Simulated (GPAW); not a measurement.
# Eigenchannels: O₂ in line between two Nb chains

The transmission of O₂ in line between two Nb chains is taken apart here into eigenchannels, independent ways through the junction (PBE in GPAW, DZP basis). They are numbered by size at each energy, so that one number can stand for different waves at different energies. The atoms stand where they were built, without relaxation. Both spins are treated alike.

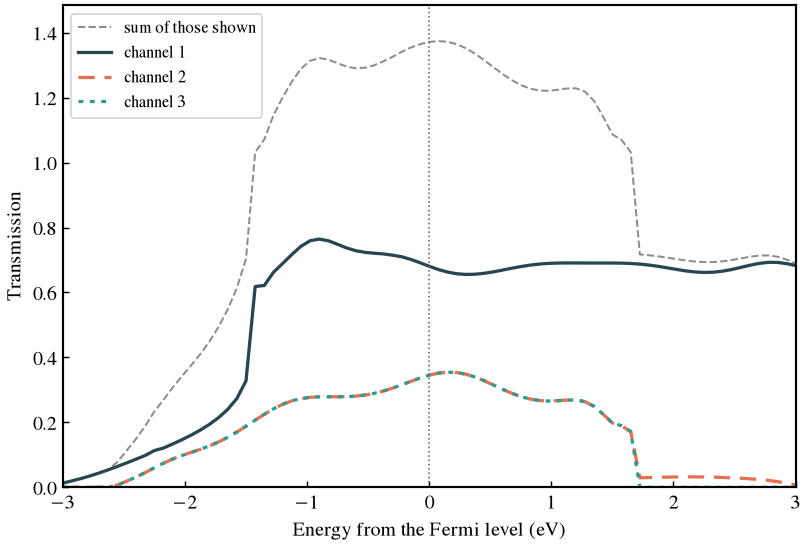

At the Fermi level channel 1, channel 2 and channel 3 pass 0.68, 0.35 and 0.35 of an electron wave for each spin. In this window channel 2 passes more than a tenth only between −1.95 and 1.65 eV. The leads are straight, evenly spaced chains, which a free chain of such atoms needn't be.

Values given without a source come from calculations.

Run time: 5.1 min on 1 thread of Arm Neoverse V2, shared host (GPAW, transmission, PBE, LCAO, Nb7O, 16 atoms, k-mesh 1×1×2, basis dzp, transverse mesh 1×1).
